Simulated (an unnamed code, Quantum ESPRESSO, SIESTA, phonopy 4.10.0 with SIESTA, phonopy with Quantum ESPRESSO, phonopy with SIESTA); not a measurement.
# CaSiS3 (Pm-3m): modes at Γ in several programs, part 2 of 2

Is this structure of CaSiS3 (Pm-3m) stable at the zone centre, and do the programs agree?

Quantum ESPRESSO 7.5; DFT PBEsol, plane waves, GBRV ultrasoft pseudopotentials (first level; the others are named where they enter).

So far. Step 5 (Force constants by phonopy, Quantum ESPRESSO PBEsol …): The lowest optical mode at Γ is imaginary, 128i cm⁻¹. Step 6 (Forces on displaced atoms, SIESTA PBEsol DZP): The largest force components lie between 0.071 and 0.26 eV/Å.

The structure was built from a prototype and need not be the compound's stable phase.

## (7) From forces to phonons, SIESTA PBEsol DZP

Level of this step: DFT PBEsol, numerical atomic orbitals (DZP), PseudoDojo norm-conserving pseudopotentials converted to PSML (phonopy 4.10.0 with SIESTA).

phonons.py

```python
import numpy as np
import phonopy

ph = phonopy.load('phonopy_disp.yaml', produce_fc=False, is_nac=False)
f = np.load('forces.npy')
ph.forces = f - f.mean(axis=1, keepdims=True)
ph.produce_force_constants()
ph.symmetrize_force_constants()
ph.run_qpoints([[0, 0, 0]])
print('THz', np.round(ph.qpoints.frequencies[0], 3))
ph.set_irreps([0, 0, 0], degeneracy_tolerance=0.05)
ph.show_irreps()
```

Launch:

```
> python phonons.py
```

Output:

```text
THz [-2.661 -2.661 -2.661 -0.     0.     0.     2.226  2.226  2.226  4.385
  4.385  4.385 11.454 11.454 11.454]

-------------------------------
  Irreducible representations
-------------------------------
q-point: [0. 0. 0.]
Point group: m-3m
Point group at q-point: m-3m

Original rotation matrices:

     1         2         3         4         5         6
 --------  --------  --------  --------  --------  --------
  1  0  0  -1  0  0   0 -1  0   0  1  0  -1  0  0   1  0  0
  0  1  0   0 -1  0   1  0  0  -1  0  0   0 -1  0   0  1  0
  0  0  1   0  0 -1   0  0  1   0  0 -1   0  0  1   0  0 -1

     7         8         9        10        11        12
 --------  --------  --------  --------  --------  --------
  0  1  0   0 -1  0   1  0  0  -1  0  0   0 -1  0   0  1  0
 -1  0  0   1  0  0   0 -1  0   0  1  0  -1  0  0   1  0  0
  0  0  1   0  0 -1   0  0 -1   0  0  1   0  0 -1   0  0  1

    13        14        15        16        17        18
 --------  --------  --------  --------  --------  --------
 -1  0  0   1  0  0   0  1  0   0 -1  0   0  0  1   0  0 -1
  0  1  0   0 -1  0   1  0  0  -1  0  0   1  0  0  -1  0  0
  0  0 -1   0  0  1   0  0 -1   0  0  1   0  1  0   0 -1  0

    19        20        21        22        23        24
 --------  --------  --------  --------  --------  --------
  0  0  1   0  0 -1   0  0  1   0  0 -1   0  0  1   0  0 -1
  0 -1  0   0  1  0  -1  0  0   1  0  0   0  1  0   0 -1  0
  1  0  0  -1  0  0   0 -1  0   0  1  0  -1  0  0   1  0  0

    25        26        27        28        29        30
 --------  --------  --------  --------  --------  --------
  0  0 -1   0  0  1   0  0 -1   0  0  1   0  0 -1   0  0  1
  1  0  0  -1  0  0   0 -1  0   0  1  0  -1  0  0   1  0  0
  0 -1  0   0  1  0  -1  0  0   1  0  0   0  1  0   0 -1  0

    31        32        33        34        35        36
 --------  --------  --------  --------  --------  --------
  0  0 -1   0  0  1   0  1  0   0 -1  0   1  0  0  -1  0  0
[...]
37        38        39        40        41        42
 --------  --------  --------  --------  --------  --------
[...]
43        44        45        46        47        48
 --------  --------  --------  --------  --------  --------
[...]
Transformation matrix:

 1.000  0.000  0.000
 0.000  1.000  0.000
 0.000  0.000  1.000

Rotation matrices after transformation matrix:

     E         i        C4        S4       C4^2       sgh
 --------  --------  --------  --------  --------  --------
[...]
C4        S4       C4^2       sgh       C2        sgd
 --------  --------  --------  --------  --------  --------
[...]
C4^2       sgh       C2        sgd       C3        S6
 --------  --------  --------  --------  --------  --------
[...]
C2        sgd       C3        S6        C4        S4
 --------  --------  --------  --------  --------  --------
[...]
C3        S6        C2        sgd       C3        S6
 --------  --------  --------  --------  --------  --------
[...]
C4        S4        C3        S6        C4        S4
 --------  --------  --------  --------  --------  --------
[...]
0  1  0   0 -1  0   0  0  1   0  0 -1   0  0  1   0  0 -1
  1  0  0  -1  0  0   1  0  0  -1  0  0   0 -1  0   0  1  0

    C3        S6        C2        sgd       C3        S6
 --------  --------  --------  --------  --------  --------
  0 -1  0   0  1  0  -1  0  0   1  0  0   0 -1  0   0  1  0
  0  0  1   0  0 -1   0  0  1   0  0 -1   0  0 -1   0  0  1
 -1  0  0   1  0  0   0  1  0   0 -1  0   1  0  0  -1  0  0

    C2        sgd       C3        S6        C4        S4
 --------  --------  --------  --------  --------  --------
 -1  0  0   1  0  0   0  1  0   0 -1  0   1  0  0  -1  0  0
  0  0 -1   0  0  1   0  0 -1   0  0  1   0  0 -1   0  0  1
  0 -1  0   0  1  0  -1  0  0   1  0  0   0  1  0   0 -1  0

Character table:

  1 (  -2.661): T1u
    ( 3,   0.0) ( 3, 180.0) ( 1,   0.0) ( 1, 180.0) ( 1, 180.0) ( 1,   0.0)
    ( 1,   0.0) ( 1, 180.0) ( 1, 180.0) ( 1,   0.0) ( 1, 180.0) ( 1,   0.0)
    ( 1, 180.0) ( 1,   0.0) ( 1, 180.0) ( 1,   0.0) ( 0,   0.0) ( 0,   0.0)
    ( 1, 180.0) ( 1,   0.0) ( 0,   0.0) ( 0,   0.0) ( 1,   0.0) ( 1, 180.0)
    ( 0,   0.0) ( 0,   0.0) ( 1, 180.0) ( 1,   0.0) ( 0,   0.0) ( 0,   0.0)
    ( 1,   0.0) ( 1, 180.0) ( 0,   0.0) ( 0,   0.0) ( 1,   0.0) ( 1, 180.0)
    ( 0,   0.0) ( 0,   0.0) ( 1, 180.0) ( 1,   0.0) ( 0,   0.0) ( 0,   0.0)
    ( 1, 180.0) ( 1,   0.0) ( 0,   0.0) ( 0,   0.0) ( 1,   0.0) ( 1, 180.0)

  4 (  -0.000): T1u
    ( 3,   0.0) ( 3, 180.0) ( 1,   0.0) ( 1, 180.0) ( 1, 180.0) ( 1,   0.0)
    ( 1,   0.0) ( 1, 180.0) ( 1, 180.0) ( 1,   0.0) ( 1, 180.0) ( 1,   0.0)
    ( 1, 180.0) ( 1,   0.0) ( 1, 180.0) ( 1,   0.0) ( 0,   0.0) ( 0,   0.0)
    ( 1, 180.0) ( 1,   0.0) ( 0,   0.0) ( 0,   0.0) ( 1,   0.0) ( 1, 180.0)
    ( 0,   0.0) ( 0,   0.0) ( 1, 180.0) ( 1,   0.0) ( 0,   0.0) ( 0,   0.0)
    ( 1,   0.0) ( 1, 180.0) ( 0,   0.0) ( 0,   0.0) ( 1,   0.0) ( 1, 180.0)
    ( 0,   0.0) ( 0,   0.0) ( 1, 180.0) ( 1,   0.0) ( 0,   0.0) ( 0,   0.0)
    ( 1, 180.0) ( 1,   0.0) ( 0,   0.0) ( 0,   0.0) ( 1,   0.0) ( 1, 180.0)

  7 (   2.226): T2u
[...]
10 (   4.385): T1u
[...]
13 (  11.454): T1u
    ( 3,   0.0) ( 3, 180.0) ( 1,   0.0) ( 1, 180.0) ( 1, 180.0) ( 1,   0.0)
    ( 1,   0.0) ( 1, 180.0) ( 1, 180.0) ( 1,   0.0) ( 1, 180.0) ( 1,   0.0)
    ( 1, 180.0) ( 1,   0.0) ( 1, 180.0) ( 1,   0.0) ( 0,   0.0) ( 0,   0.0)
    ( 1, 180.0) ( 1,   0.0) ( 0,   0.0) ( 0,   0.0) ( 1,   0.0) ( 1, 180.0)
    ( 0,   0.0) ( 0,   0.0) ( 1, 180.0) ( 1,   0.0) ( 0,   0.0) ( 0,   0.0)
    ( 1,   0.0) ( 1, 180.0) ( 0,   0.0) ( 0,   0.0) ( 1,   0.0) ( 1, 180.0)
    ( 0,   0.0) ( 0,   0.0) ( 1, 180.0) ( 1,   0.0) ( 0,   0.0) ( 0,   0.0)
    ( 1, 180.0) ( 1,   0.0) ( 0,   0.0) ( 0,   0.0) ( 1,   0.0) ( 1, 180.0)
```

Numbers from this step:

| Quantity | Value |
| --- | --- |
| highest optical zone-centre mode (no LO-TO term) | 382.1 cm⁻¹ |
| lowest optical zone-centre mode | -88.75 cm⁻¹ |

No LO-TO term; unit eigenvectors of the mass-weighted matrix. Modes at Γ, with each element's share of the kinetic energy (negative means imaginary):

| mode | frequency (cm⁻¹) | symmetry | Ca % | Si % | S % |
| --- | --- | --- | --- | --- | --- |
| 1 | -88.8 | T1u | 1 | 59 | 40 |
| 2 | -88.8 | T1u | 1 | 59 | 40 |
| 3 | -88.8 | T1u | 1 | 59 | 40 |
| 4 | 0.0 | T1u | 24 | 17 | 59 |
| 5 | 0.0 | T1u | 24 | 17 | 59 |
| 6 | 0.0 | T1u | 24 | 17 | 59 |
| 7 | 74.3 | T2u | 0 | 0 | 100 |
| 8 | 74.3 | T2u | 0 | 0 | 100 |
| 9 | 74.3 | T2u | 0 | 0 | 100 |
| 10 | 146.3 | T1u | 75 | 2 | 23 |
| 11 | 146.3 | T1u | 75 | 2 | 23 |
| 12 | 146.3 | T1u | 75 | 2 | 23 |
| 13 | 382.1 | T1u | 0 | 21 | 79 |
| 14 | 382.1 | T1u | 0 | 21 | 79 |
| 15 | 382.1 | T1u | 0 | 21 | 79 |

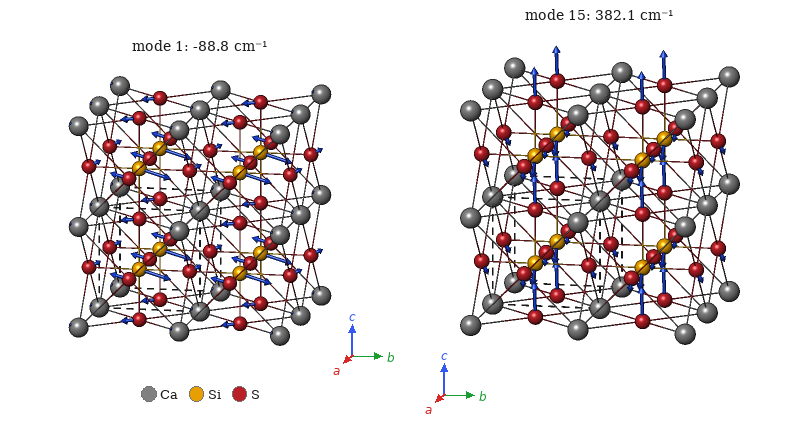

Displacement patterns of modes 1 and 15 at Γ; arrows are exaggerated. 2×2×2 cells are drawn. Some periodic images of atoms are drawn too.

The highest optical mode goes from 347 cm⁻¹ in the first level to 382 cm⁻¹ in the same cell.

## (8) The two compared: Quantum ESPRESSO PBEsol GBRV ultrasoft 40 (own cell) and SIESTA PBEsol DZP

Both runs label their modes, so like is set beside like.

Numbers from this step:

| Property | Result |
| --- | --- |
| root-mean-square difference | 94.16 cm⁻¹ |
| largest difference | 145.7 cm⁻¹ |

Optical modes, paired by symmetry label. Frequencies side by side, by row:

| q (reciprocal lattice) | mode | Quantum ESPRESSO PBEsol GBRV ultrasoft 40 (own cell) (cm⁻¹) | SIESTA PBEsol DZP (cm⁻¹) |
| --- | --- | --- | --- |
| 0 0 0 | 1 | -127.5 | -88.75 |
| 0 0 0 | 2 | -127.5 | -88.75 |
| 0 0 0 | 3 | -127.5 | -88.75 |
| 0 0 0 | 4 | -71.4 | 74.26 |
| 0 0 0 | 5 | -71.4 | 74.26 |
| 0 0 0 | 6 | -71.4 | 74.26 |
| 0 0 0 | 10 | 39.05 | 146.3 |
| 0 0 0 | 11 | 39.05 | 146.3 |
| 0 0 0 | 12 | 39.05 | 146.3 |
| 0 0 0 | 13 | 346.7 | 382.1 |
| 0 0 0 | 14 | 346.7 | 382.1 |
| 0 0 0 | 15 | 346.7 | 382.1 |

The largest difference on the solved modes is 145.7 cm⁻¹, 42 % of the first level's highest frequency, on a mode that goes from 71i to 74 cm⁻¹.

## (9) The ladder

Results are set side by side.

Optical modes at the zone centre, no LO-TO term. Levels:

| level | volume (Å³/atom) | highest (cm⁻¹) | median (cm⁻¹) | lowest optical (cm⁻¹) | imaginary modes |
| --- | --- | --- | --- | --- | --- |
| Quantum ESPRESSO PBEsol GBRV ultrasoft 40 (own cell) | 18.97 | 346.7 | -16.2 | -127.5 | 6 |
| SIESTA PBEsol DZP | 18.97 | 382.1 | 110.3 | -88.8 | 3 |

The highest mode spans 346.7 to 382.1 cm⁻¹ over the rows.

## (10) What came out

```json
{
 "space group after relaxation": "Pm-3m",
 "highest and lowest optical mode, Quantum ESPRESSO PBEsol GBRV ultrasoft 40 (own cell)": "347 and -128 cm⁻¹",
 "highest and lowest optical mode, SIESTA PBEsol DZP": "382 and -89 cm⁻¹",
 "highest optical zone-centre mode (no LO-TO term) (first level)": "346.7 cm⁻¹"
}
```

In words: With Quantum ESPRESSO PBEsol the optical modes of CaSiS3 at the zone centre run from 128i to 347 cm⁻¹, so the structure is a saddle point at this level. In the first level's cell, SIESTA PBEsol DZP misses Quantum ESPRESSO PBEsol GBRV ultrasoft 40 by 27 % of its highest frequency (root mean square). Imaginary modes count as negative numbers here; near zero a small change of the force constants moves a frequency far, so these shares overstate differences in soft modes and another measure could rank the levels otherwise. Every level has imaginary modes at the zone centre, so this structure is a saddle point. These are harmonic frequencies at zero temperature: anharmonic shifts and linewidths and thermal expansion are left out. The functional closes or nearly closes the gap here, so the crystal was run with smearing as for a metal, whatever it is in nature. The unnamed code's run uses PAW files made for PBE under another functional. The structure is a hypothetical one, built on a prototype. The electrons are smeared by 0.1 eV in the forces, which acts like an electron temperature; in a metal or semimetal, modes can move by several per cent with it and with the k mesh.

Measured cost (PBEsol, CaSiS3, 5 atoms), on 4 threads of Arm Neoverse V1, shared host:

| program | run | k-mesh | cutoff | basis | supercell | wall time |
| --- | --- | --- | --- | --- | --- | --- |
| unnamed code | SCF | 4×4×4 | 420 eV | – | – | 0.6 s |

[Host names and launcher messages were left out of these logs when they were recorded.]

[Logs are printed without paths, hosts, clocks, repeated set-up lines and the standing remarks that a program may print on its own settings, such as how far it seeks lower states.]

[Hosts, paths, dates, database ids (printed as entryN), source tags and the programs' standing remarks are cut or masked in the printed files.]
